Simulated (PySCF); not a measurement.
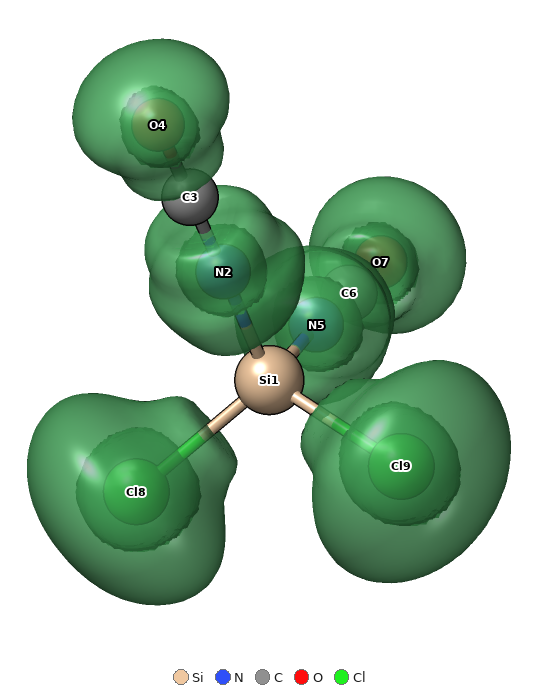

The picture shows: C₂Cl₂N₂O₂Si (Si(NCO)2Cl2). Isosurface of the ELF at 0.75 (green), seen at an oblique angle. Only the valence region is drawn (cores and ρ < 0.01 e/Å³ removed).

Geometry: PBE0-D3(BJ)/def2-SVP.

Method: PBE0/pcSseg-1, SCF density, gas phase, non-relativistic (PySCF).

Input file:

```
{"job": {"kind": "nmr", "xc": "PBE0", "basis": "pcSseg-1"}, "charge": 0, "multiplicity": 1}
Si    -0.630855    -0.071429    -0.483927
N     -0.696645     0.047481     1.199183
C     -0.790841     0.121818     2.392881
O     -0.876146     0.194629     3.549914
N      0.980954    -0.053461    -0.986951
C      2.092924    -0.019471    -1.436022
O      3.174280     0.012106    -1.860928
Cl    -1.609325     1.507874    -1.319459
Cl    -1.511618    -1.808995    -1.080349
```

Command:

```sh
OMP_NUM_THREADS=1 python probes_run.py task.json out
```

Describe the localisation domains.

Answer. At this value the surface marks out two regions on Cl in which the atom's valence shell and bonds are merged, two regions on N in which the atom's valence shell and bonds are merged and two regions on O in which the atom's valence shell and bonds are merged.

Values along some short contacts:
C–O (1.16 Å): the ELF peaks at about 0.85 between the atoms: a multiple bond. C–N (1.20 Å): the ELF peaks at about 0.85 between the atoms; a short, multiple covalent bond.

Run time: the PBE0/pcSseg-1 NMR shielding run behind this (9 atoms in its input) took 49 s of wall time on one thread of Intel Xeon Platinum 8259CL, with a peak memory of 1 GiB. The host was shared with other jobs.
